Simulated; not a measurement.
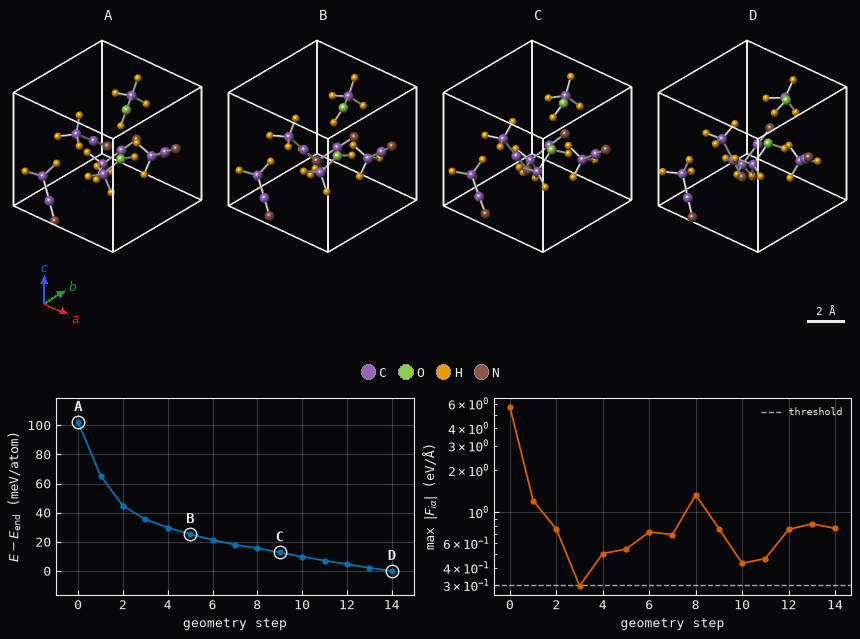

Frames of a relaxation of an amorphous cell of composition H10C5N2O, marked on the history of the run. A ball-and-stick model of the cell of the calculation (origin shifted), seen from a free direction.

The cell holds 2 CH3OH + 4 CH3CN. The run prepares the start of a later molecular dynamics calculation, from a guessed geometry.

The calculation used DFT PBE-D3(BJ), scalar-relativistic, plane waves, PAW.

Input file:
```yaml
crystal:
  lattice:
    - [7.278563, 0.0, 0.0]
    - [0.0, 7.278563, 0.0]
    - [0.0, 0.0, 7.278563]
  atoms:
    - { symbol: C, position: [0.4040045, 1.0224891, 0.2118721] }
    - { symbol: O, position: [0.5017657, 0.8533445, 0.204655] }
    - { symbol: H, position: [0.4202145, 1.0744029, 0.3513346] }
    - { symbol: H, position: [0.4887659, 0.8050661, 0.0811212] }
    - { symbol: H, position: [0.4594546, 1.124684, 0.1160287] }
    - { symbol: H, position: [0.2569522, 1.0047334, 0.1842165] }
    - { symbol: C, position: [0.6466142, 0.4328723, 0.8896415] }
    - { symbol: O, position: [0.7547388, 0.5049796, 1.0356855] }
    - { symbol: H, position: [0.6180999, 0.2902409, 0.9250085] }
    - { symbol: H, position: [0.7814661, 0.6322123, 1.0063959] }
    - { symbol: H, position: [0.5154875, 0.5055117, 0.874352] }
    - { symbol: H, position: [0.7194379, 0.4358287, 0.7577611] }
    - { symbol: C, position: [0.0623532, 0.0795543, 0.4423964] }
    - { symbol: C, position: [0.1878984, 0.1509743, 0.5817444] }
    - { symbol: "N", position: [0.2891673, 0.208584, 0.694147] }
    - { symbol: H, position: [0.0493963, 0.1775079, 0.329574] }
    - { symbol: H, position: [0.1141004, -0.0502845, 0.3880294] }
    - { symbol: H, position: [-0.073236, 0.0563729, 0.5021446] }
    - { symbol: C, position: [0.877835, 0.6095483, 0.4763304] }
    - { symbol: C, position: [1.011636, 0.5329799, 0.3478202] }
    - { symbol: "N", position: [1.1195642, 0.4712174, 0.2441597] }
    - { symbol: H, position: [0.7847302, 0.7026223, 0.4044945] }
    - { symbol: H, position: [0.7974591, 0.4994256, 0.5388153] }
    - { symbol: H, position: [0.9481514, 0.6856334, 0.5847661] }
    - { symbol: C, position: [0.6558552, 0.9657866, 0.8085178] }
    - { symbol: C, position: [0.816987, 0.9361233, 0.9244355] }
    - { symbol: "N", position: [0.9469612, 0.9121959, 1.0179385] }
    - { symbol: H, position: [0.6525639, 1.107689, 0.7600975] }
    - { symbol: H, position: [0.6601627, 0.8742511, 0.6897981] }
    - { symbol: H, position: [0.530602, 0.9382908, 0.8862821] }
    - { symbol: C, position: [0.1949297, 0.633902, 0.9655521] }
    - { symbol: C, position: [0.225766, 0.7926084, 0.8466332] }
    - { symbol: "N", position: [0.2506396, 0.9206261, 0.7507094] }
    - { symbol: H, position: [0.1840353, 0.6779064, 1.1085087] }
    - { symbol: H, position: [0.0680086, 0.5641478, 0.9266027] }
    - { symbol: H, position: [0.3089695, 0.5372849, 0.9532346] }
basis:
  ecutwfc: 420.0
kpoints:
  mp_grid: { grid: [1, 1, 1] }
hamiltonian:
  xc: pbe
  dispersion: d3bj
scf:
  occupations: { method: fermi_dirac, width: 0.02 }
  lower_state_search: "off"
relax:
  f_tol: 0.3
  max_steps: 15
  adjacent_minimum: "off"
```

Command:
```bash
dft run input.yaml --threads 1 --pin off --max-ram 3072MiB --backend cpu --events-out ev --progress --plain --runs-dir out
```

### What happens along the run?

The relaxation stopped without meeting its thresholds, so the last structure isn't shown to be converged. It used up its limit of 15 steps. N33 moves most: 1.98 Å along [1 −3 −2]. By element the largest moves are N 1.98 Å, H 1.64 Å, C 1.21 Å, O 1.09 Å. The cell doesn't change. Among the contacts that change: O2–H4 0.970 → 0.989 Å, C1–H3 1.090 → 1.107 Å, C1–H5 1.097 → 1.113 Å, C20–N21 1.178 → 1.163 Å. Bond angles that change, for instance: O2–C1–H3 106.3° → 108.3°. Over 14 geometry steps the energy falls by 102 meV per atom. The largest force component goes from 5.7 to 0.77 eV/Å. The forces were under the threshold at step 3 (counted from 0), but the run went on from there. Cost: 53 s on 1 thread of Arm Neoverse V1 (shared host), peak memory 0.41 GiB. From step 0 to 5: N33 moves most (0.91 Å), energy −76.8 meV per atom. From step 5 to 9: H12 moves most (0.67 Å), energy −12.6 meV per atom. From step 9 to 14: H29 moves most (0.94 Å), energy −12.7 meV per atom.

Limits of the set-up: the periodic images lie only 7.3 Å apart, so the values are limited by the cell's size.
